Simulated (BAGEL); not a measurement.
# HF/def2-SVPD (density fitting with qzvpp-jkfit) run of BHBrCl (SMILES ClBBr)

Aim: the vertical singlet–triplet gap of BHBrCl at HF/def2-SVPD (density fitting with qzvpp-jkfit), from 2 runs. 

The calculation is run with BAGEL 1.2.2.

6 further runs of the same task are left out: 4 that didn't finish, 2 set aside as unsound or not needed.

**1. The molecule**

BHBrCl has 4 atoms, charge 0, and is taken as a singlet. SMILES: `ClBBr`. Geometry: relaxed at PBE0-D4/def2-TZVP.

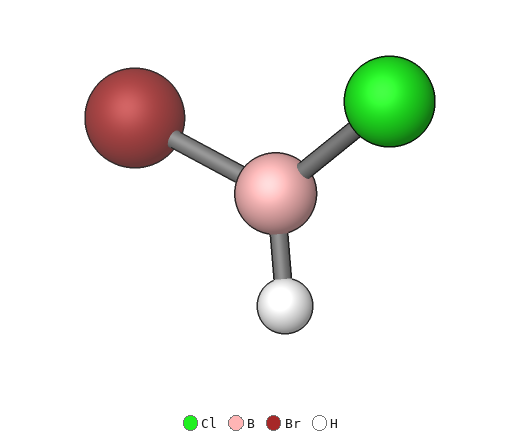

Viewed from a chosen angle; chlorine green, boron pink, bromine red, hydrogen white.

**2. The energy at HF/def2-SVPD (density fitting with qzvpp-jkfit)**

File calc.json:

```json
{ "bagel": [

{
  "title": "molecule",
  "basis": "def2-svpd.json",
  "df_basis": "qzvpp-jkfit",
  "angstrom": true,
  "geometry": [
    { "atom": "Cl", "xyz": [      -1.581100,      -0.566000,       0.167500 ] },
    { "atom": "B", "xyz": [      -0.009700,       0.106300,      -0.098000 ] },
    { "atom": "Br", "xyz": [       1.529300,      -0.664800,       0.696100 ] },
    { "atom": "H", "xyz": [       0.116900,       1.064300,      -0.785900 ] }
  ]
},

{
  "title": "hf",
  "charge": 0
},

{
  "title": "print",
  "file": "orbitals.molden",
  "orbitals": true
}

]}
```

The basis set def2-SVPD is read from a file made from the Basis Set Exchange's data (not shown).

On the command line:

```sh
$ BAGEL_NUM_THREADS=1 BAGEL calc.json > calc.out
```

Log:

```text
* using 1 threads per process

  ===============================================================
  ===============================================================

  *** Geometry ***

  { "atom" : "Cl", "xyz" : [     -2.987846,     -1.069585,      0.316529 ] },
  { "atom" : "B", "xyz" : [     -0.018330,      0.200878,     -0.185193 ] },
  { "atom" : "Br", "xyz" : [      2.889958,     -1.256290,      1.315438 ] },
  { "atom" : "H", "xyz" : [      0.220909,      2.011236,     -1.485136 ] },

  Number of auxiliary basis functions:      487

  Since a DF basis is specified, we compute 2- and 3-index integrals:
    o Being stored without compression. Storage requirement is 0.036 GB

  Number of basis functions:       96
  Number of electrons      :       58

    * METHOD: MOLECULE                             0.24

  *** RHF ***

  === Nuclear Repulsion ===
   187.2881011374

      * DIIS with orbital gradients will be used.

  === RHF iteration (def2-svpd.json) ===
      0      -3056.73159078          0.00701152           0.11
      1      -3056.77643223          0.00304597           0.11
      2      -3056.78161990          0.00098209           0.11
      3      -3056.78242701          0.00022664           0.11
      4      -3056.78246762          0.00006683           0.11
      5      -3056.78247428          0.00002369           0.12
      6      -3056.78247498          0.00000577           0.11
      7      -3056.78247502          0.00000199           0.11
      8      -3056.78247502          0.00000058           0.11
      9      -3056.78247502          0.00000019           0.11
     10      -3056.78247502          0.00000007           0.11
     11      -3056.78247502          0.00000002           0.11
     12      -3056.78247502          0.00000001           0.11
    * SCF iteration converged.

    * Permanent dipole moment:
           (    0.004886,    -0.227482,     0.168454) a.u.

    * METHOD: HF                                   1.74

    * METHOD: PRINT                                0.02

  ===============================================================
```

Wall time 2.2 s (1 thread of Arm Neoverse V2, shared host); peak memory 0.14 GiB.

**3. The triplet at the same level**

Changes to calc.json since step 2:

```diff
@@ -15,12 +15,5 @@
 
-{
-  "title": "hf",
-  "charge": 0
-},
+{ "title": "uhf", "nopen": 2 },
 
-{
-  "title": "print",
-  "file": "orbitals.molden",
-  "orbitals": true
-}
+{ "title": "print", "file": "orbitals.molden", "orbitals": true }
```

The basis set def2-SVPD is read from a file made from the Basis Set Exchange's data (not shown).

On the command line:

```sh
$ BAGEL_NUM_THREADS=1 BAGEL calc.json > calc.out
```

Log:

```text
* using 1 threads per process

  ===============================================================
  ===============================================================

  *** Geometry ***

  { "atom" : "Cl", "xyz" : [     -2.987846,     -1.069585,      0.316529 ] },
  { "atom" : "B", "xyz" : [     -0.018330,      0.200878,     -0.185193 ] },
  { "atom" : "Br", "xyz" : [      2.889958,     -1.256290,      1.315438 ] },
  { "atom" : "H", "xyz" : [      0.220909,      2.011236,     -1.485136 ] },

  Number of auxiliary basis functions:      487

  Since a DF basis is specified, we compute 2- and 3-index integrals:
    o Being stored without compression. Storage requirement is 0.036 GB

  Number of basis functions:       96
  Number of electrons      :       58

    * METHOD: MOLECULE                             0.24

  *** Open-shell HF ***

  === Nuclear Repulsion ===
   187.2881011374

      * DIIS with orbital gradients will be used.

  === UHF iteration (def2-svpd.json) ===
      0      -3056.51662682          0.01416860           0.23
      1      -3056.56810109          0.00540266           0.23
      2      -3056.57603203          0.00230915           0.23
      3      -3056.57843739          0.00121210           0.22
      4      -3056.58098296          0.00109047           0.23
      5      -3056.58202170          0.00106353           0.23
      6      -3056.58328997          0.00105935           0.23
      7      -3056.58543281          0.00100919           0.22
      8      -3056.59071033          0.00086519           0.22
      9      -3056.59249255          0.00054389           0.23
     10      -3056.59195256          0.00070783           0.22
     11      -3056.59293544          0.00036878           0.23
     12      -3056.59325635          0.00022115           0.23
     13      -3056.59331832          0.00004102           0.23
     14      -3056.59332349          0.00001772           0.23
     15      -3056.59332414          0.00000838           0.23
     16      -3056.59332442          0.00000287           0.23
     17      -3056.59332445          0.00000098           0.23
     18      -3056.59332446          0.00000043           0.23
     19      -3056.59332446          0.00000014           0.23
     20      -3056.59332446          0.00000005           0.23
     21      -3056.59332446          0.00000003           0.23
     22      -3056.59332446          0.00000002           0.23
     23      -3056.59332446          0.00000001           0.23
     24      -3056.59332446          0.00000001           0.23
    * SCF iteration converged.

    * S^2 (UHF) is 2.0186

    * Permanent dipole moment:
           (   -1.642375,     0.378327,    -0.519609) a.u.

    * METHOD: UHF                                  5.95

    * METHOD: PRINT                                0.01

  ===============================================================
```

Wall time 6.6 s (1 thread of Arm Neoverse V2, shared host); peak memory 0.14 GiB.

**4. Outcome**

Level: HF/def2-SVPD (density fitting with qzvpp-jkfit).

| quantity | value |
| --- | --- |
| singlet: total energy | -3056.78248 Eh |
| singlet: dipole moment | 0.72 D |
| singlet: HOMO energy | -11.66 eV |
| singlet: LUMO energy | 1.66 eV |
| singlet: HOMO–LUMO gap | 13.32 eV |
| triplet: total energy | -3056.59332 Eh |
| triplet: dipole moment | 4.48 D |
| triplet: ⟨S²⟩ | 2.019 |
| vertical energy of the triplet above the singlet | 5.147 eV |

**Reading.** At this shape the triplet lies 5.15 eV (119 kcal/mol) above the singlet.
